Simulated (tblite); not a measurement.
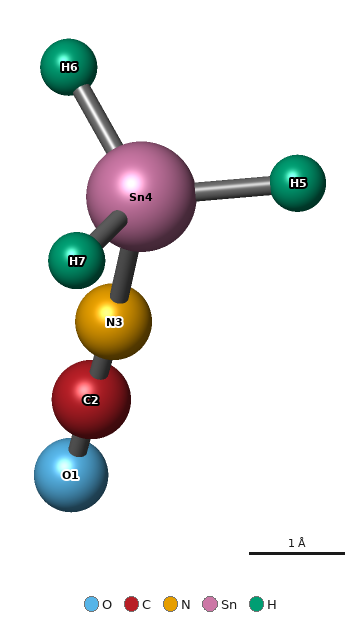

Figure 1. The structure as given in the input (ball-and-stick view, seen at an oblique angle; atoms are numbered from 1 in the order of the input). Sticks mark near contacts.

Geometry relaxation of CH3NOSn

The run: geometry relaxation of CH3NOSn. Method and program: GFN1-xTB, R-SCC (tblite 0.8.0).

The geometry comes from this level: GFN2-xTB.

## Input file (script.py)
```python
"""GFN1-xTB geometry optimisation"""
import json
import numpy as np
from tblite.interface import Calculator
from tblite.interface import symbols_to_numbers
from scipy.optimize import minimize

symbols = list(map(str, np.loadtxt("input.xyz", skiprows=2, usecols=0, dtype=str, ndmin=1)))
numbers = np.array(symbols_to_numbers(symbols))
positions = np.loadtxt("input.xyz", skiprows=2, usecols=(1, 2, 3), ndmin=2) / 0.52917721

xtb = Calculator("GFN1-xTB", numbers, positions, charge=0, uhf=0)
xtb.set("verbosity", 0)
xtb.set("accuracy", 0.01)
last, frames, energies, grads = [None], [], [], []

def fun(x):
    xtb.update(x.reshape(-1, 3))
    last[0] = xtb.singlepoint(last[0])
    return float(last[0].get('energy')), last[0].get('gradient').ravel()

def show(x):
    e, g = fun(x)
    frames.append(x.reshape(-1, 3).tolist())
    energies.append(e)
    grads.append(g.reshape(-1, 3).tolist())
    print(f"{len(energies) - 1:4d} {e:16.9f} {np.abs(g).max():12.3e} {np.linalg.norm(g):12.3e}")

print("step      energy/Eh       max grad     grad norm")
show(positions.ravel())
opt = minimize(fun, positions.ravel(), jac=True, method="BFGS", callback=show, options={"gtol": 3e-05, "maxiter": 500})
print("converged:", opt.success, "-", opt.message)
fun(opt.x)
res = last[0]
final = opt.x.reshape(-1, 3)
print("final geometry (angstrom)")
for s, p in zip(symbols, final * 0.529177210903):
    print(f"{s:<2} {p[0]:12.6f} {p[1]:12.6f} {p[2]:12.6f}")
print(f"total energy: {res.get('energy') * 627.5095:.8f} kcal/mol")
eps = np.atleast_2d(res.get("orbital-energies")) * 27.211386
occ = np.atleast_2d(res.get("orbital-occupations"))
filled = occ.sum(axis=0) if eps.shape[0] == 1 else occ[0]
homo = np.nonzero(filled > 0.5)[0].max()
print(f"HOMO {eps[0, homo]:.4f} eV")
if homo + 1 < eps.shape[1]:
    print(f"LUMO {eps[0, homo + 1]:.4f} eV, gap {eps[0, homo + 1] - eps[0, homo]:.4f} eV")
mu = res.get("dipole") * 2.541746
print(f"dipole: {np.linalg.norm(mu):.4f} D, components " + " ".join(f"{c:.4f}" for c in mu))
q = res.get("charges")
print("Charges:", " ".join(f"{s}{i + 1}={c:+.4f}" for i, (s, c) in enumerate(zip(symbols, q))))
out = {k: np.asarray(res.get(k)).tolist() for k in ("energy", "gradient", "charges", "dipole", "orbital-energies", "orbital-occupations")}
out.update(symbols=symbols, positions=(positions * 0.529177210903).tolist(), final=final.tolist(), frames=frames, step_energies=energies, grads=grads, success=bool(opt.success))
json.dump(out, open("results.json", "w"))
```

## File input.xyz
```
7

O      1.012700    -2.525150     1.555380
C      0.623790    -1.598660     0.983980
N      0.207700    -0.655890     0.398270
Sn    -0.367420     0.944230    -0.579430
H     -1.622500     0.412500    -1.511500
H     -0.813400     2.009740     0.601670
H      0.959140     1.413220    -1.448380
```

Hardware: 1 thread of Intel Xeon @ 2.70GHz, 189 GiB of memory available, shared host.

Launch command:
```bash
python script.py
```

## What the program printed
```
step      energy/Eh       max grad     grad norm
   0    -14.105792506    2.221e-02    4.743e-02
   1    -14.106274129    1.555e-02    2.523e-02
   2    -14.106795444    9.946e-03    1.622e-02
   3    -14.107206381    1.401e-03    3.322e-03
   4    -14.107216365    1.119e-03    2.461e-03
   5    -14.107228606    1.574e-03    2.823e-03
   6    -14.107248715    2.169e-03    3.326e-03
   7    -14.107275740    2.109e-03    3.284e-03
   8    -14.107287487    1.231e-03    2.381e-03
   9    -14.107295056    6.535e-04    1.790e-03
  10    -14.107300850    6.110e-04    1.899e-03
  11    -14.107307472    9.324e-04    1.939e-03
  12    -14.107311981    6.731e-04    1.242e-03
  13    -14.107313309    1.863e-04    3.867e-04
  14    -14.107313455    5.141e-05    1.214e-04
  15    -14.107313472    3.838e-05    8.859e-05
  16    -14.107313485    3.875e-05    7.580e-05
  17    -14.107313498    5.578e-05    8.390e-05
  18    -14.107313513    6.427e-05    9.859e-05
  19    -14.107313531    4.872e-05    9.721e-05
  20    -14.107313545    3.615e-05    7.311e-05
  21    -14.107313553    3.609e-05    5.537e-05
  22    -14.107313558    3.012e-05    5.410e-05
  23    -14.107313563    2.856e-05    5.351e-05
converged: True - Optimization terminated successfully.
final geometry (angstrom)
O      1.013574    -2.524201     1.555378
C      0.618384    -1.590091     0.977748
N      0.210534    -0.648968     0.394826
Sn    -0.386462     0.990165    -0.609000
H     -1.619543     0.392259    -1.501663
H     -0.805594     1.990449     0.615477
H      0.969117     1.390378    -1.432776
total energy: -8852.47328047 kcal/mol
HOMO -12.1672 eV
LUMO -5.9337 eV, gap 6.2335 eV
dipole: 6.0118 D, components -1.8479 4.8752 -2.9930
Charges: O1=-0.4591 C2=+0.5462 N3=-0.4097 Sn4=+0.1319 H5=+0.0636 H6=+0.0635 H7=+0.0636
```

## Trajectory as extended XYZ (Å, eV, eV/Å), 24 frames, from step=0 to step=23
```
7
Properties=species:S:1:pos:R:3:forces:R:3 step=0 energy=-383.83817
O     1.0127   -2.5252    1.5554    0.3508  -0.7908   0.4941
C     0.6238   -1.5987    0.9840   -0.5188   1.1422  -0.7172
N     0.2077   -0.6559    0.3983    0.3848  -0.9395   0.5836
Sn   -0.3674    0.9442   -0.5794   -0.3348   0.9369  -0.5841
H    -1.6225    0.4125   -1.5115    0.1643  -0.0155   0.1492
H    -0.8134    2.0097    0.6017    0.0835  -0.1971  -0.0871
H     0.9591    1.4132   -1.4484   -0.1298  -0.1362   0.1613
7
Properties=species:S:1:pos:R:3:forces:R:3 step=1 energy=-383.85127
O     1.0142   -2.5286    1.5575    0.0057   0.0314  -0.0131
C     0.6215   -1.5936    0.9808    0.2343  -0.6101   0.3676
N     0.2094   -0.6600    0.4008   -0.0631   0.1067  -0.0647
Sn   -0.3689    0.9484   -0.5820   -0.2886   0.7995  -0.4992
H    -1.6218    0.4124   -1.5108    0.1424  -0.0231   0.1323
H    -0.8130    2.0089    0.6013    0.0755  -0.1777  -0.0679
H     0.9586    1.4126   -1.4477   -0.1062  -0.1268   0.1450
7
Properties=species:S:1:pos:R:3:forces:R:3 step=2 energy=-383.86546
O     1.0153   -2.5306    1.5589    0.0446  -0.0659   0.0461
C     0.6224   -1.5966    0.9825    0.1298  -0.3591   0.2137
N     0.2099   -0.6616    0.4019   -0.0729   0.1627  -0.0982
Sn   -0.3728    0.9593   -0.5888   -0.1893   0.5114  -0.3199
H    -1.6198    0.4122   -1.5091    0.0852  -0.0341   0.0856
H    -0.8120    2.0065    0.6003    0.0525  -0.1211  -0.0253
H     0.9571    1.4109   -1.4457   -0.0498  -0.0939   0.0980
7
Properties=species:S:1:pos:R:3:forces:R:3 step=3 energy=-383.87664
O     1.0185   -2.5367    1.5628   -0.0194   0.0721  -0.0412
C     0.6237   -1.6016    0.9853   -0.0277   0.0187  -0.0175
N     0.2098   -0.6619    0.4021    0.0361  -0.0405   0.0290
Sn   -0.3804    0.9800   -0.6018   -0.0325   0.0567  -0.0362
H    -1.6163    0.4111   -1.5056   -0.0207  -0.0553  -0.0004
H    -0.8100    2.0017    0.5990    0.0098  -0.0172   0.0544
H     0.9548    1.4073   -1.4419    0.0544  -0.0344   0.0119
7
Properties=species:S:1:pos:R:3:forces:R:3 step=4 energy=-383.87691
O     1.0184   -2.5362    1.5626    0.0006   0.0204  -0.0098
C     0.6235   -1.6017    0.9853   -0.0265   0.0254  -0.0205
N     0.2101   -0.6623    0.4024    0.0031   0.0369  -0.0191
Sn   -0.3812    0.9819   -0.6029   -0.0150   0.0137  -0.0103
H    -1.6163    0.4104   -1.5054   -0.0264  -0.0550  -0.0055
H    -0.8097    2.0013    0.5996    0.0069  -0.0107   0.0576
H     0.9553    1.4067   -1.4415    0.0572  -0.0306   0.0076
7
Properties=species:S:1:pos:R:3:forces:R:3 step=5 energy=-383.87725
O     1.0185   -2.5356    1.5622    0.0067  -0.0026   0.0033
C     0.6229   -1.6015    0.9850   -0.0204   0.0273  -0.0197
N     0.2105   -0.6620    0.4023   -0.0176   0.0809  -0.0471
Sn   -0.3822    0.9839   -0.6042    0.0014  -0.0198   0.0092
H    -1.6168    0.4089   -1.5053   -0.0270  -0.0507  -0.0072
H    -0.8094    2.0006    0.6009    0.0051  -0.0073   0.0546
H     0.9566    1.4057   -1.4410    0.0517  -0.0277   0.0069
7
Properties=species:S:1:pos:R:3:forces:R:3 step=6 energy=-383.87779
O     1.0184   -2.5341    1.5615    0.0075  -0.0202   0.0123
C     0.6217   -1.6007    0.9843   -0.0093   0.0301  -0.0181
N     0.2109   -0.6607    0.4017   -0.0356   0.1116  -0.0675
Sn   -0.3837    0.9864   -0.6059    0.0188  -0.0483   0.0251
H    -1.6179    0.4059   -1.5053   -0.0200  -0.0397  -0.0041
H    -0.8088    1.9996    0.6039    0.0046  -0.0082   0.0416
H     0.9594    1.4037   -1.4403    0.0340  -0.0253   0.0106
7
Properties=species:S:1:pos:R:3:forces:R:3 step=7 energy=-383.87853
O     1.0180   -2.5312    1.5600   -0.0027  -0.0239   0.0113
C     0.6193   -1.5987    0.9825    0.0103   0.0340  -0.0146
N     0.2114   -0.6574    0.4000   -0.0450   0.1085  -0.0684
Sn   -0.3857    0.9896   -0.6082    0.0336  -0.0624   0.0323
H    -1.6202    0.3999   -1.5054    0.0024  -0.0155   0.0084
H    -0.8078    1.9978    0.6099    0.0068  -0.0174   0.0092
H     0.9650    1.3999   -1.4388   -0.0053  -0.0233   0.0218
7
Properties=species:S:1:pos:R:3:forces:R:3 step=8 energy=-383.87885
O     1.0175   -2.5293    1.5589   -0.0150  -0.0059  -0.0010
C     0.6181   -1.5969    0.9813    0.0185   0.0333  -0.0119
N     0.2114   -0.6549    0.3987   -0.0316   0.0633  -0.0418
Sn   -0.3863    0.9901   -0.6087    0.0256  -0.0403   0.0198
H    -1.6215    0.3965   -1.5054    0.0193  -0.0009   0.0187
H    -0.8073    1.9967    0.6131    0.0097  -0.0265  -0.0120
H     0.9680    1.3977   -1.4379   -0.0267  -0.0230   0.0283
7
Properties=species:S:1:pos:R:3:forces:R:3 step=9 energy=-383.87905
O     1.0169   -2.5280    1.5581   -0.0239   0.0161  -0.0144
C     0.6176   -1.5953    0.9803    0.0194   0.0286  -0.0095
N     0.2112   -0.6530    0.3976   -0.0108   0.0095  -0.0089
Sn   -0.3861    0.9895   -0.6085    0.0076  -0.0071   0.0019
H    -1.6220    0.3947   -1.5052    0.0296   0.0068   0.0251
H    -0.8068    1.9959    0.6148    0.0117  -0.0320  -0.0237
H     0.9693    1.3962   -1.4370   -0.0336  -0.0220   0.0294
7
Properties=species:S:1:pos:R:3:forces:R:3 step=10 energy=-383.87921
O     1.0161   -2.5270    1.5574   -0.0259   0.0295  -0.0217
C     0.6177   -1.5939    0.9796    0.0152   0.0216  -0.0071
N     0.2108   -0.6517    0.3967    0.0059  -0.0274   0.0144
Sn   -0.3858    0.9888   -0.6082   -0.0090   0.0176  -0.0102
H    -1.6218    0.3938   -1.5047    0.0312   0.0089   0.0256
H    -0.8064    1.9949    0.6153    0.0114  -0.0314  -0.0257
H     0.9695    1.3951   -1.4361   -0.0288  -0.0189   0.0247
7
Properties=species:S:1:pos:R:3:forces:R:3 step=11 energy=-383.87939
O     1.0149   -2.5257    1.5564   -0.0204   0.0328  -0.0218
C     0.6180   -1.5919    0.9787    0.0070   0.0107  -0.0039
N     0.2102   -0.6502    0.3958    0.0179  -0.0479   0.0282
Sn   -0.3856    0.9884   -0.6081   -0.0225   0.0318  -0.0156
H    -1.6210    0.3930   -1.5037    0.0247   0.0079   0.0199
H    -0.8058    1.9932    0.6155    0.0080  -0.0234  -0.0201
H     0.9692    1.3934   -1.4345   -0.0145  -0.0119   0.0134
7
Properties=species:S:1:pos:R:3:forces:R:3 step=12 energy=-383.87952
O     1.0139   -2.5246    1.5556   -0.0088   0.0200  -0.0122
C     0.6184   -1.5904    0.9780   -0.0005   0.0012  -0.0011
N     0.2099   -0.6492    0.3951    0.0158  -0.0346   0.0210
Sn   -0.3859    0.9889   -0.6085   -0.0212   0.0234  -0.0093
H    -1.6200    0.3922   -1.5026    0.0119   0.0046   0.0097
H    -0.8051    1.9914    0.6155    0.0024  -0.0105  -0.0093
H     0.9688    1.3917   -1.4330    0.0003  -0.0041   0.0014
7
Properties=species:S:1:pos:R:3:forces:R:3 step=13 energy=-383.87955
O     1.0136   -2.5242    1.5553   -0.0008   0.0050  -0.0026
C     0.6185   -1.5899    0.9778   -0.0024  -0.0015  -0.0002
N     0.2099   -0.6490    0.3950    0.0062  -0.0092   0.0056
Sn   -0.3864    0.9897   -0.6090   -0.0096   0.0066  -0.0006
H    -1.6196    0.3919   -1.5021    0.0031   0.0021   0.0029
H    -0.8048    1.9906    0.6155   -0.0011  -0.0023  -0.0022
H     0.9688    1.3910   -1.4325    0.0045  -0.0008  -0.0029
7
Properties=species:S:1:pos:R:3:forces:R:3 step=14 energy=-383.87955
O     1.0136   -2.5242    1.5553    0.0007   0.0002   0.0002
C     0.6185   -1.5900    0.9778   -0.0016  -0.0008  -0.0003
N     0.2100   -0.6491    0.3950    0.0019   0.0004  -0.0004
Sn   -0.3866    0.9900   -0.6091   -0.0026   0.0002   0.0017
H    -1.6196    0.3918   -1.5020    0.0010   0.0015   0.0014
H    -0.8047    1.9905    0.6155   -0.0019  -0.0006  -0.0007
H     0.9689    1.3909   -1.4325    0.0025  -0.0008  -0.0021
7
Properties=species:S:1:pos:R:3:forces:R:3 step=15 energy=-383.87956
O     1.0136   -2.5242    1.5554    0.0005  -0.0003   0.0004
C     0.6185   -1.5900    0.9778   -0.0010  -0.0005  -0.0003
N     0.2100   -0.6491    0.3950    0.0011   0.0016  -0.0011
Sn   -0.3867    0.9900   -0.6091   -0.0003  -0.0005   0.0014
H    -1.6196    0.3918   -1.5020    0.0006   0.0013   0.0011
H    -0.8048    1.9905    0.6155   -0.0020  -0.0004  -0.0004
H     0.9689    1.3909   -1.4325    0.0011  -0.0012  -0.0012
7
Properties=species:S:1:pos:R:3:forces:R:3 step=16 energy=-383.87956
O     1.0137   -2.5242    1.5554    0.0002  -0.0003   0.0003
C     0.6184   -1.5901    0.9778   -0.0005  -0.0002  -0.0002
N     0.2100   -0.6491    0.3950    0.0008   0.0014  -0.0011
Sn   -0.3867    0.9900   -0.6091    0.0015  -0.0003   0.0006
H    -1.6196    0.3919   -1.5020    0.0001   0.0010   0.0008
H    -0.8048    1.9905    0.6155   -0.0020  -0.0002  -0.0001
H     0.9690    1.3909   -1.4326   -0.0002  -0.0014  -0.0004
7
Properties=species:S:1:pos:R:3:forces:R:3 step=17 energy=-383.87956
O     1.0137   -2.5242    1.5554   -0.0002  -0.0001   0.0001
C     0.6184   -1.5901    0.9778    0.0001   0.0000  -0.0001
N     0.2101   -0.6491    0.3950    0.0008   0.0006  -0.0006
Sn   -0.3867    0.9900   -0.6091    0.0029   0.0003  -0.0005
H    -1.6196    0.3919   -1.5019   -0.0004   0.0007   0.0005
H    -0.8049    1.9905    0.6155   -0.0019   0.0001   0.0004
H     0.9690    1.3909   -1.4326   -0.0012  -0.0016   0.0003
7
Properties=species:S:1:pos:R:3:forces:R:3 step=18 energy=-383.87956
O     1.0137   -2.5242    1.5554   -0.0007   0.0001  -0.0002
C     0.6183   -1.5901    0.9778    0.0007   0.0002   0.0000
N     0.2102   -0.6490    0.3949    0.0009  -0.0006   0.0001
Sn   -0.3867    0.9900   -0.6090    0.0033   0.0010  -0.0014
H    -1.6195    0.3920   -1.5019   -0.0009   0.0003   0.0000
H    -0.8050    1.9905    0.6154   -0.0017   0.0004   0.0007
H     0.9691    1.3908   -1.4327   -0.0015  -0.0015   0.0007
7
Properties=species:S:1:pos:R:3:forces:R:3 step=19 energy=-383.87956
O     1.0137   -2.5242    1.5554   -0.0011   0.0000  -0.0003
C     0.6183   -1.5901    0.9778    0.0014   0.0004   0.0002
N     0.2103   -0.6490    0.3949    0.0008  -0.0014   0.0006
Sn   -0.3866    0.9900   -0.6090    0.0025   0.0014  -0.0017
H    -1.6195    0.3921   -1.5018   -0.0012   0.0000  -0.0003
H    -0.8052    1.9905    0.6154   -0.0013   0.0006   0.0009
H     0.9691    1.3907   -1.4327   -0.0011  -0.0011   0.0006
7
Properties=species:S:1:pos:R:3:forces:R:3 step=20 energy=-383.87956
O     1.0136   -2.5241    1.5554   -0.0013  -0.0003  -0.0002
C     0.6183   -1.5901    0.9777    0.0019   0.0006   0.0003
N     0.2104   -0.6490    0.3948    0.0006  -0.0014   0.0006
Sn   -0.3865    0.9900   -0.6090    0.0008   0.0011  -0.0011
H    -1.6195    0.3922   -1.5017   -0.0010   0.0000  -0.0004
H    -0.8054    1.9904    0.6154   -0.0008   0.0005   0.0007
H     0.9691    1.3905   -1.4327   -0.0001  -0.0005   0.0002
7
Properties=species:S:1:pos:R:3:forces:R:3 step=21 energy=-383.87956
O     1.0136   -2.5242    1.5554   -0.0011  -0.0006   0.0000
C     0.6183   -1.5901    0.9777    0.0019   0.0006   0.0002
N     0.2105   -0.6490    0.3948    0.0003  -0.0007   0.0001
Sn   -0.3865    0.9901   -0.6090   -0.0007   0.0004  -0.0002
H    -1.6195    0.3922   -1.5017   -0.0007   0.0001  -0.0003
H    -0.8055    1.9904    0.6154   -0.0004   0.0003   0.0003
H     0.9691    1.3904   -1.4327    0.0007  -0.0001  -0.0002
7
Properties=species:S:1:pos:R:3:forces:R:3 step=22 energy=-383.87956
O     1.0136   -2.5242    1.5554   -0.0009  -0.0008   0.0002
C     0.6183   -1.5901    0.9777    0.0015   0.0005   0.0002
N     0.2105   -0.6490    0.3948    0.0001   0.0001  -0.0003
Sn   -0.3865    0.9901   -0.6090   -0.0013  -0.0002   0.0005
H    -1.6195    0.3922   -1.5017   -0.0003   0.0002  -0.0001
H    -0.8055    1.9904    0.6155   -0.0002   0.0001  -0.0001
H     0.9691    1.3904   -1.4328    0.0010   0.0001  -0.0004
7
Properties=species:S:1:pos:R:3:forces:R:3 step=23 energy=-383.87956
O     1.0136   -2.5242    1.5554   -0.0005  -0.0008   0.0003
C     0.6184   -1.5901    0.9778    0.0010   0.0003   0.0001
N     0.2105   -0.6490    0.3948    0.0001   0.0008  -0.0006
Sn   -0.3865    0.9902   -0.6090   -0.0015  -0.0007   0.0009
H    -1.6195    0.3923   -1.5017   -0.0001   0.0003   0.0000
H    -0.8056    1.9905    0.6155    0.0001  -0.0001  -0.0003
H     0.9691    1.3904   -1.4328    0.0009   0.0001  -0.0003
```

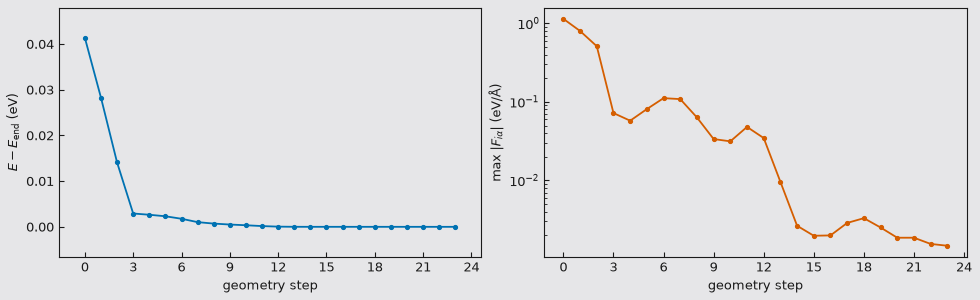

Figure 2. Progress of the relaxation, step by step (steps are counted from 0).

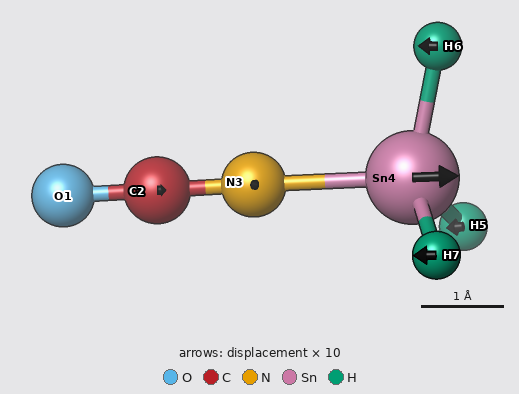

Figure 3. The starting structure with the displacements as black arrows, magnified 10 times (ball-and-stick view, seen at a tilt). The two geometries are laid on each other by the best rigid fit. The largest move after the best rigid fit is that of Sn4, 0.058 Å. Largest moves by element: Sn 0.058 Å, H 0.029 Å, C 0.012 Å, N 0.008 Å, O 0.001 Å. Among the contacts that change: N3–Sn4 1.961 → 2.013 Å, Sn4–H5 1.651 → 1.635 Å, O1–C2 1.156 → 1.167 Å, C2–N3 1.185 → 1.180 Å. Among the angles that change: N3–Sn4–H7 105.0° → 101.8°, N3–Sn4–H6 104.4° → 101.6°, N3–Sn4–H5 104.0° → 101.4°. Over 23 geometry steps the energy falls by 0.041 eV. Largest force component: 1.1 eV/Å at the start, 0.0015 eV/Å at the end. (Atoms are counted from 1 in the order of the input.)

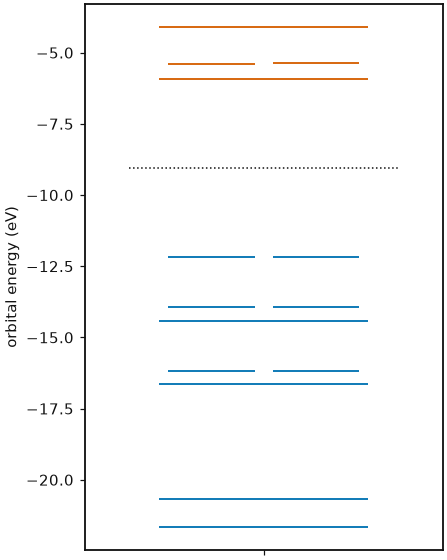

Figure 4. Orbital energies near the frontier; the dotted line parts filled from empty levels, and levels within 0.02 eV of each other stand side by side. Highest filled −12.17 eV, lowest empty −5.93 eV, 6.24 eV apart.

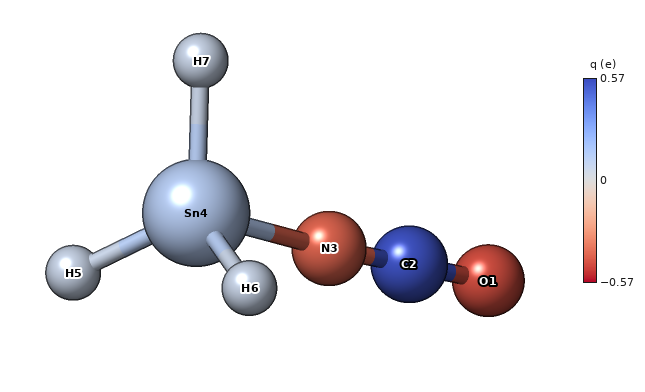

Figure 5. Mulliken charges, as the colour of each atom (ball-and-stick view, seen at a tilt; atoms are numbered from 1 in the order of the input). By element: O −0.46, C +0.55, N −0.41, Sn +0.13 and H +0.06 e.

## Key numbers

```tsv
quantity	value
outcome	converged
total energy	−14.107314 hartree
basis functions	27
largest force	0.002 eV/Å
HOMO	−12.17 eV
LUMO	−5.93 eV
dipole moment	6.01 D
wall time	0.76 s
peak memory	0.085 GiB
```
